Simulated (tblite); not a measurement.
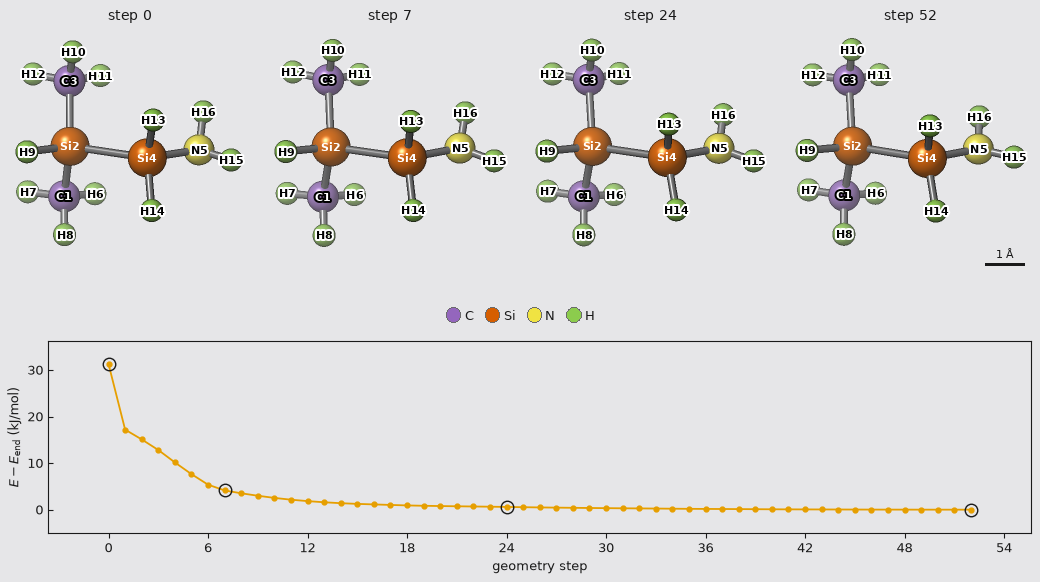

Frames of a relaxation of C$_{2}$H$_{11}$NSi$_{2}$, marked on the history of the run. A ball-and-stick model, seen at a tilt.

The calculation used GFN2-xTB geometry optimisation, gas phase in tblite. 

Q: Describe the path.

A: The atom that moves furthest after the best rigid fit is H13 (0.32 Å). Largest moves by element: H 0.32 Å, Si 0.16 Å, N 0.09 Å, C 0.05 Å. Some distances before and after: Si2–C3 1.840 → 1.910 Å, C1–Si2 1.847 → 1.906 Å, Si4–N5 1.687 → 1.729 Å, Si4–H14 1.490 → 1.468 Å. Among the angles between lasting bonds that change: Si4–N5–H16 109.2° → 119.0°, Si4–N5–H15 109.7° → 118.7°, N5–Si4–H13 105.8° → 113.1°. After 52 geometry steps the energy has fallen by 31.3 kJ/mol. The run took 0.68 s on 1 thread of Intel(R) Xeon(R) Processor @ 2.70GHz (shared host). From step 0 to 7: H13 moves most (0.15 Å), energy −27.1 kJ/mol. From step 7 to 24: H13 moves most (0.14 Å), energy −3.54 kJ/mol. From step 24 to 52: H16 moves most (0.14 Å), energy −0.59 kJ/mol.

| step | E − E(0), kJ/mol |
| --- | --- |
| 0 | 0.00 |
| 1 | -14.07 |
| 2 | -16.18 |
| 3 | -18.45 |
| 4 | -21.11 |
| 5 | -23.63 |
| 6 | -25.89 |
| 7 | -27.14 |
| 8 | -27.75 |
| 9 | -28.27 |
| 10 | -28.74 |
| 12 | -29.43 |
| 14 | -29.87 |
| 17 | -30.25 |
| 19 | -30.43 |
| 21 | -30.54 |
| 23 | -30.63 |
| 25 | -30.73 |
| 28 | -30.86 |
| 30 | -30.94 |
| 32 | -30.99 |
| 34 | -31.06 |
| 37 | -31.12 |
| 39 | -31.16 |
| 41 | -31.20 |
| 43 | -31.22 |
| 45 | -31.24 |
| 48 | -31.25 |
| 50 | -31.26 |
| 52 | -31.26 |
